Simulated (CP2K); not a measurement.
# CH4FSSn (SMILES [CH3][Sn]([F])[SH]), step by step

Wanted: a structure relaxation (GFN2-xTB), then vibrational wavenumbers, then a saddle-point search of CH4FSSn. 

Program for the calculation: CP2K 2026.2.

### Step 1. The molecule

CH4FSSn has 8 atoms, charge 0, and is taken as a doublet. SMILES: `[CH3][Sn]([F])[SH]`. All atoms were displaced at random from a relaxed shape. The run starts from this shape.

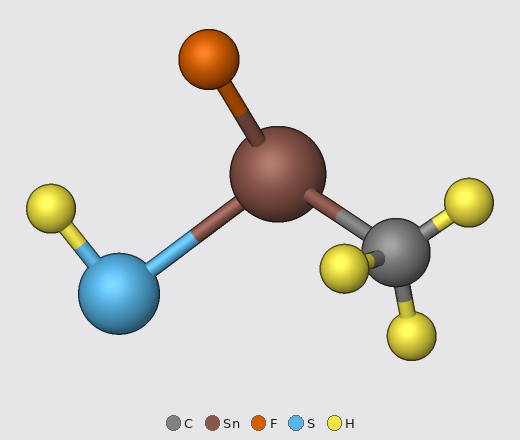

Viewed from a chosen angle; carbon grey, tin brown, fluorine orange, sulfur blue, hydrogen yellow.

### Step 2. A structure relaxation at GFN2-xTB (run 1)

molecule.inp

```
&global
    project molecule
    run_type GEO_OPT
    print_level LOW
&end global
&force_eval
    method QS
    &dft
        charge 0
        multiplicity 2
        uks T
        &qs
            method XTB
            eps_default 1.0E-10
            &xtb
                gfn_type TBLITE
                &tblite
                    method GFN2
                &end tblite
                check_atomic_charges F
            &end xtb
        &end qs
        &poisson
            periodic NONE
            poisson_solver ANALYTIC
        &end poisson
        &scf
            scf_guess ATOMIC
            eps_scf 1.0E-07
            max_scf 150
            added_mos 2
            &diagonalization
                algorithm STANDARD
            &end diagonalization
            &mixing
                method DIRECT_P_MIXING
                alpha 0.4
            &end mixing
        &end scf
        &print
            &moments
                periodic F
                reference COM
                max_moment 1
            &end moments
            &mulliken OFF
            &end mulliken
            &hirshfeld OFF
            &end hirshfeld
        &end print
    &end dft
    &subsys
        &cell
            abc [angstrom] 12.6 15 13.9
            periodic NONE
        &end cell
        &coord
            C      6.616122     8.959512     6.103469
            Sn     5.148848     7.764390     7.082931
            F      5.933394     7.479976     8.890848
            S      5.071627     5.485252     6.216966
            H      6.590279     9.981354     6.425727
            H      6.431122     8.807128     5.009152
            H      7.616940     8.403808     6.351665
            H      4.983060     5.018646     7.447695
        &end coord
    &end subsys
&end force_eval
&motion
    &geo_opt
        optimizer BFGS
        max_iter 100
        max_force 1.0E-04
        rms_force 6.7E-05
    &end geo_opt
    &print
        &trajectory
            &each
                geo_opt 1
            &end each
        &end trajectory
        &forces ON
            &each
                geo_opt 1
            &end each
        &end forces
        &restart OFF
        &end restart
        &restart_history OFF
        &end restart_history
    &end print
&end motion
```

Run with:

```sh
$ OMP_NUM_THREADS=1 cp2k.psmp -i molecule.inp > molecule.out 2>&1
```

The program printed:

```text
CP2K| version string:                                       CP2K version 2026.2
[...]
 GLOBAL| Method name                                                        CP2K
[...]
 GLOBAL| Run type                                                        GEO_OPT
[...]
                             - Atoms:                                          8
[...]
                             - Spherical basis functions:                     30
[...]
 Number of electrons:                                                         13
[...]
  *** SCF run converged in    52 steps ***
[...]
 ENERGY| Total FORCE_EVAL ( QS ) energy [hartree]            -14.291642492390931
[...]
 OPT| Step number                                                              0
[...]
 OPT| Total energy [hartree]                                      -14.2916424924
[...]
 OPT| Step number                                                             36
[...]
 OPT| Total energy [hartree]                                      -14.3092890112
[...]
 OPT| Step number                                                             37
[...]
 OPT| Total energy [hartree]                                      -14.3092892701
[...]
 ***                    GEOMETRY OPTIMIZATION COMPLETED                      ***
[...]
  *** SCF run converged in     4 steps ***
[...]
  Fermi energy:                                                -0.38269047157398
[...]
 TB_DIPOLE| Moment [Debye]         -0.47217515       2.26949960      -2.13245161
 TB_DIPOLE| Derivative [a.u.]       0.00000000       0.00000000       0.00000000
 ENERGY| Total FORCE_EVAL ( QS ) energy [hartree]            -14.309289270057947
[...]
```

Wall time 3.9 s (1 thread of Arm Neoverse N1, shared host); peak memory 0.14 GiB.

Steps, from the record of the run:

| step | energy from the first frame kept (eV) | largest force (eV/Å) |
| --- | --- | --- |
| 1 | 0.0000 | 1.0688 |
| 3 | -0.0660 | 0.1818 |
| 5 | -0.0841 | 0.1958 |
| 7 | -0.0911 | 0.1116 |
| 9 | -0.0964 | 0.1013 |
| 11 | -0.0991 | 0.0446 |
| 13 | -0.1001 | 0.0531 |
| 15 | -0.1011 | 0.0393 |
| 17 | -0.1020 | 0.0599 |
| 19 | -0.1031 | 0.0477 |
| 21 | -0.1036 | 0.0342 |
| 23 | -0.1040 | 0.0242 |
| 25 | -0.1043 | 0.0371 |
| 27 | -0.1045 | 0.0170 |
| 29 | -0.1046 | 0.0255 |
| 31 | -0.1046 | 0.0098 |
| 33 | -0.1047 | 0.0087 |
| 35 | -0.1047 | 0.0116 |
| 37 | -0.1048 | 0.0039 |
| 38 | -0.1048 | 0.0039 |

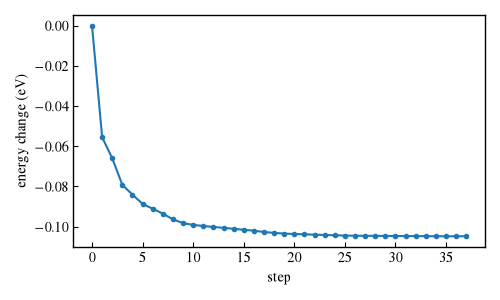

Energy along the run.

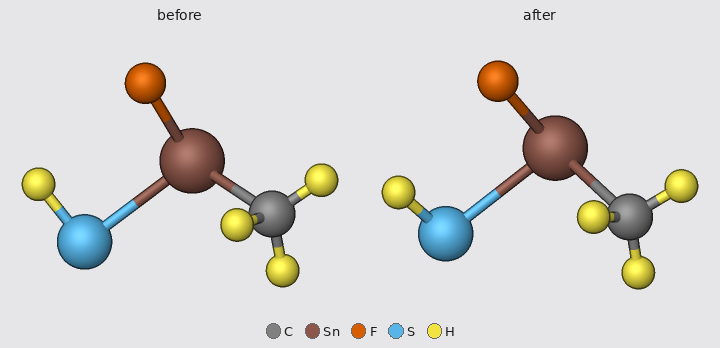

Before and after, at one scale.

After the run. Bond lengths: C1–Sn2 2.408 Å, Sn2–F3 2.071 Å, Sn2–S4 2.504 Å, C1–H5 1.082 Å, C1–H6 1.082 Å, C1–H7 1.082 Å, S4–H8 1.323 Å. Angles: C1–Sn2–F3 97.0°, C1–Sn2–S4 103.3°, F3–Sn2–S4 94.5°, Sn2–C1–H5 107.6°, Sn2–C1–H6 106.6°, Sn2–C1–H7 102.5°, Sn2–S4–H8 93.6°, H5–C1–H6 113.2°, H5–C1–H7 112.8°, H6–C1–H7 113.2°.

### Step 3. The harmonic vibrations at GFN2-xTB (run 2)

gas.inp

```
&FORCE_EVAL
  METHOD Quickstep
  &DFT
    MULTIPLICITY 2
    UKS T
    ! Quickstep
    &QS
      METHOD XTB
      EPS_DEFAULT 1.0E-10
      &XTB
        GFN_TYPE TBLITE
        &TBLITE
          METHOD GFN2
        &END
        CHECK_ATOMIC_CHARGES F
      &END
    &END
    ! isolated system
    &POISSON
      PERIODIC NONE
      POISSON_SOLVER ANALYTIC
    &END
    &SCF
      SCF_GUESS ATOMIC
      EPS_SCF 1.0E-08
      MAX_SCF 150
      ADDED_MOS 2
      &DIAGONALIZATION
        ALGORITHM STANDARD
      &END
      &MIXING
        METHOD DIRECT_P_MIXING
        ALPHA 0.4
      &END
    &END
    &PRINT
      &MOMENTS
        PERIODIC F
        REFERENCE COM
        MAX_MOMENT 1
      &END
      &MULLIKEN OFF
      &END
      &HIRSHFELD OFF
      &END
    &END
  &END
  ! structure
  &SUBSYS
    &CELL
      ABC 12.7 14.9 13.9
      PERIODIC NONE
    &END
    &COORD
      C      6.848456     8.875357     6.047100
      Sn     4.998589     7.826221     7.176472
      F      6.013155     7.323381     8.910822
      S      5.009941     5.495824     6.261440
      H      6.838983     9.924619     6.310633
      H      6.703565     8.699885     4.989178
      H      7.701411     8.348195     6.453304
      H      5.520760     4.975381     7.365284
    &END
  &END
&END
! normal modes by finite differences
&VIBRATIONAL_ANALYSIS
  DX 0.01
  INTENSITIES T
  NPROC_REP 1
  ! extra output
  &PRINT
    &PROGRAM_RUN_INFO ON
    &END
  &END
&END
&GLOBAL
  PROJECT gas
  RUN_TYPE VIBRATIONAL_ANALYSIS
  PRINT_LEVEL LOW
&END
```

Run with:

```sh
$ OMP_NUM_THREADS=1 cp2k.psmp -i gas.inp > gas.out 2>&1
```

The program printed:

```text
CP2K| version string:                                       CP2K version 2026.2
[...]
 GLOBAL| Method name                                                        CP2K
[...]
 GLOBAL| Run type                                           VIBRATIONAL_ANALYSIS
[...]
                             - Atoms:                                          8
[...]
                             - Spherical basis functions:                     30
[...]
  Dipole moment [Debye]
    X=   -0.01003760 Y=   -0.00823776 Z=    0.00013718     Total=     0.01298587
 VIB|
[...]
 VIB|Frequency (cm^-1)  5.0102759799E+01    5.8304520517E+01    8.9622380948E+01
 VIB|IR int (KM/Mole)   4.5038479900E-02    5.7042584765E-01    5.3618292541E-01
[...]
 VIB|Frequency (cm^-1)  1.3714994887E+03    1.3768346682E+03    2.4598405558E+03
 VIB|IR int (KM/Mole)   9.8810850582E-01    6.1049255980E-01    6.3672728699E+01
[...]
 VIB|Frequency (cm^-1)  3.0176666492E+03    3.0635391184E+03    3.0658279571E+03
 VIB|IR int (KM/Mole)   1.4439735136E+02    2.9188179759E+00    4.4286083650E+00
[...]
```

Wall time 5.1 s (1 thread of Arm Neoverse N1, shared host); peak memory 0.14 GiB.

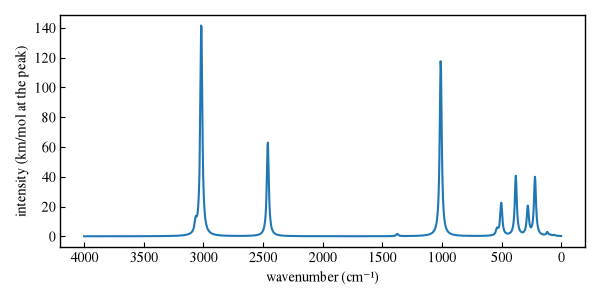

Harmonic infrared spectrum, unscaled, lines broadened by 10 cm⁻¹.

### Step 4. A transition-state search at GFN2-xTB (run 3)

calc.inp

```
&global
    project calc
    run_type GEO_OPT
    print_level LOW
&end global

&motion
    &geo_opt
        type TRANSITION_STATE
        optimizer CG
        max_iter 80
        max_force 6.0E-4
        rms_force 4.0E-4
        &cg
            &line_search
                type 2PNT
                &2pnt
                    max_allowed_step 0.15
                    linmin_grad_only T
                &end 2pnt
            &end line_search
        &end cg
        &transition_state
            method DIMER
            &dimer
                dr [angstrom] 0.01
                interpolate_gradient T
                angle_tolerance [deg] 5.0
                &rot_opt
                    optimizer CG
                    max_iter 10
                    &cg
                        &line_search
                            type 2PNT
                            &2pnt
                                max_allowed_step 0.15
                            &end 2pnt
                        &end line_search
                    &end cg
                &end rot_opt
                &dimer_vector
                      0.00346  -0.00941   0.00087
                     -0.00253   0.00034  -0.00296
                     -0.00812   0.01324   0.00283
                      0.01166  -0.00504   0.00877
                      0.32212  -0.12413   0.46745
                     -0.28117   0.49050  -0.04328
                     -0.03007  -0.39420  -0.42771
                      0.02768   0.01086   0.00914
                &end dimer_vector
            &end dimer
        &end transition_state
    &end geo_opt
    &print
        &trajectory
            &each
                geo_opt 1
            &end each
        &end trajectory
        &forces ON
            &each
                geo_opt 1
            &end each
        &end forces
        &restart OFF
        &end restart
        &restart_history OFF
        &end restart_history
    &end print
&end motion

&force_eval
    method QS
    &dft
        multiplicity 2
        uks T
        &qs
            method XTB
            eps_default 1.0E-10
            &xtb
                gfn_type TBLITE
                &tblite
                    method GFN2
                &end tblite
                check_atomic_charges F
            &end xtb
        &end qs
        &poisson
            periodic NONE
            poisson_solver ANALYTIC
        &end poisson
        &scf
            scf_guess ATOMIC
            eps_scf 1.0E-08
            max_scf 150
            added_mos 2
            &diagonalization
                algorithm STANDARD
            &end diagonalization
            &mixing
                method DIRECT_P_MIXING
                alpha 0.4
            &end mixing
        &end scf
        &print
            &moments
                periodic F
                reference COM
                max_moment 1
            &end moments
            &mulliken OFF
            &end mulliken
            &hirshfeld OFF
            &end hirshfeld
        &end print
    &end dft
    &subsys
        &cell
            abc 12.7 14.9 13.9
            periodic NONE
        &end cell
        &coord
            C      6.858336     8.898968     6.057646
            Sn     5.005475     7.854708     7.185105
            F      6.017244     7.358320     8.922351
            S      5.023918     5.521625     6.275935
            H      7.008194     9.890872     6.554471
            H      6.571130     8.973450     4.977649
            H      7.694525     8.179416     6.249561
            H      5.542748     5.009128     7.379964
        &end coord
    &end subsys
&end force_eval
```

Run with:

```sh
$ OMP_NUM_THREADS=1 cp2k.psmp -i calc.inp > calc.out 2>&1
```

The program printed:

```text
CP2K| version string:                                       CP2K version 2026.2
 CP2K| Input file name                                                  calc.inp

[... 252 lines left out ...]
  Repulsive potential energy:                                   0.05236151272014
[... 327 lines left out ...]
 TB_DIPOLE| Moment [a.u.]          -0.14960470       0.93604904      -0.87309273
[... 359 lines left out ...]
  *** SCF run converged in     4 steps ***
[... 313 lines left out ...]
  Self-consistent dispersion energy:                           -0.00468153077718
[... 320 lines left out ...]
  Core Hamiltonian energy:                                    -14.32903446624724
[... 290 lines left out ...]
  Fermi energy:                                                -0.37534432621331
[... 309 lines left out ...]
 TB_DIPOLE| Ref. Point [Bohr]       9.35479358      14.08353191      12.73978097
[... 343 lines left out ...]
  Step     Update method      Time    Convergence         Total energy    Change
[... 313 lines left out ...]
 write_final_structure: Done!
[... 3 lines left out ...]
 -------------------------------------------------------------------------------
 -                                                                             -
 -                                T I M I N G                                  -
 -                                                                             -
 -------------------------------------------------------------------------------
 SUBROUTINE                       CALLS  ASD         SELF TIME        TOTAL TIME
                                MAXIMUM       AVERAGE  MAXIMUM  AVERAGE  MAXIMUM
 CP2K                                 1  1.0    0.004    0.004   26.273   26.273
 cp_geo_opt                           1  2.0    0.000    0.000   26.262   26.262
 geoopt_cg                           81  7.9    0.006    0.006   26.262   26.262
[... 6 lines of this table left out ...]
 scf_env_do_scf                     401 13.2    0.016    0.016   18.879   18.879
 scf_env_do_scf_inner_loop         4151 15.0    2.030    2.030   18.830   18.830
 cg_linmin                          161  7.5    0.000    0.000   16.644   16.644
 cp_rot_opt                          80  7.0    0.001    0.001   13.304   13.304
 qs_scf_new_mos                    4151 16.0    0.085    0.085   12.913   12.913
 tslmin_2pnt                         80  6.0    0.002    0.002    9.929    9.929
 -------------------------------------------------------------------------------

 -------------------------------------------------------------------------------
```

Run time: 27 s. Hardware: 1 thread of Arm Neoverse N1, shared host; peak memory 0.14 GiB.

No converged result was reached.

### Step 5. Summary of results

| quantity | value |
| --- | --- |
| run 1, GFN2-xTB: total energy at the end | -14.30929 Eh |
| run 1, GFN2-xTB: dipole moment (from atomic charges alone) | 3.15 D |
| run 2, GFN2-xTB: lowest harmonic wavenumber | 50 cm⁻¹ |
| run 2, GFN2-xTB: highest harmonic wavenumber | 3066 cm⁻¹ |
| run 2, GFN2-xTB: zero-point energy | 110.1 kJ/mol |
| run 3, GFN2-xTB | no result (not converged) |

**Reading.** The dipole (run 1, GFN2-xTB) comes from point charges on the atoms alone, without atomic dipoles, so it is partial. The optimisation (run 1, GFN2-xTB) took 37 steps and changed the energy by -0.480 eV. All 18 modes (run 2, GFN2-xTB) are real, so the shape is a minimum at this level. 1 of the 3 runs did not end normally.
